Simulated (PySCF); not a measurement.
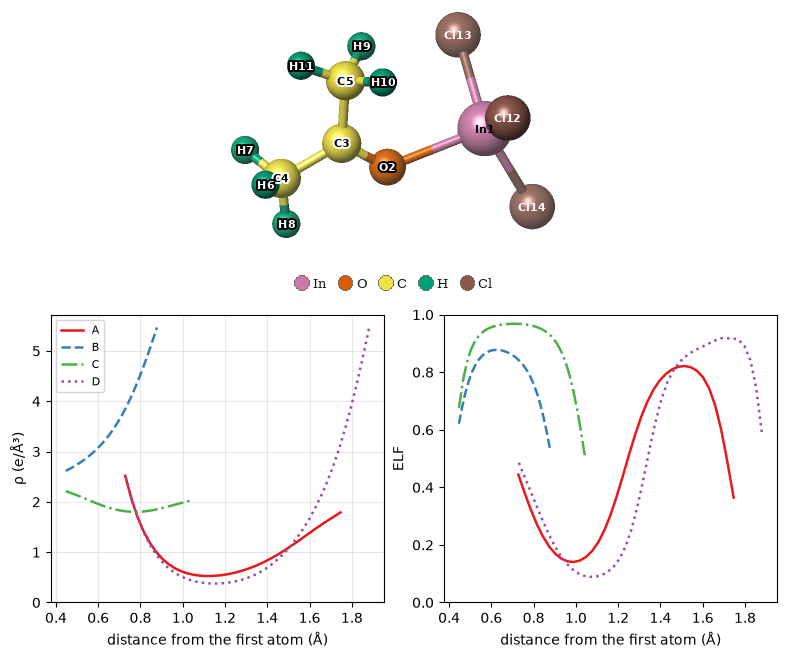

The picture shows: C$_{3}$H$_{6}$Cl$_{3}$InO (In(OCMe2)Cl3). Electron density and electron localisation function along straight lines between neighbouring atoms. The curves leave out the atomic cores. The structure is drawn too.

Geometry: PBE0-D3(BJ)/def2-SVP; core potentials replace the inner electrons of In.

Level of theory: PySCF 2.14.0, wB97X-D/def2-SVPD, SCF density, gas phase, scalar-relativistic core potentials on the heavy atoms.

```xyz
14

In   -0.5000   -0.9974   -2.3042
O    -0.4474   -0.9192   -0.0596
C    -0.0069   -0.0372    0.6788
C    -0.1095   -0.2151    2.1530
C     0.6193    1.1966    0.1298
H     0.8937   -0.1427    2.6025
H    -0.7023    0.6131    2.5746
H    -0.5737   -1.1772    2.3982
H    -0.1099    1.6916   -0.5346
H     1.4638    0.8979   -0.5151
H     0.9587    1.8888    0.9087
Cl    1.8259   -0.8424   -2.6454
Cl   -1.6958    0.9956   -2.6684
Cl   -1.6354   -2.9962   -2.6751
```

Which curve belongs to which contact (C–C, C–O, In–Cl and In–O)? The first atom named is at distance zero.

Curve A: In–Cl (2.33 Å): ρ at the midpoint is about 0.53 e/Å³; the ELF peaks at about 0.80 in the valence shell of Cl, 0.8 Å from its nucleus, and drops to about 0.15 between the two atoms. Curve B: C–O (1.23 Å): ρ at the midpoint is about 3.1 e/Å³; the ELF peaks at about 0.90 between the atoms: a polar covalent bond. Curve C: C–C (1.49 Å): the density is about 1.8 e/Å³ at the midpoint; the ELF peaks at about 0.95 between the atoms: localised, covalent bonding. Curve D: In–O (2.25 Å): the density is about 0.38 e/Å³ at the midpoint; the ELF is about 0.10 at the midpoint.

The TDDFT wB97X-D/def2-SVPD run behind this (14 atoms in its input) took 23 min on one thread of Intel Xeon at 2.5 GHz, with a peak memory of 1.5 GiB. The host was shared, so the time is rough.
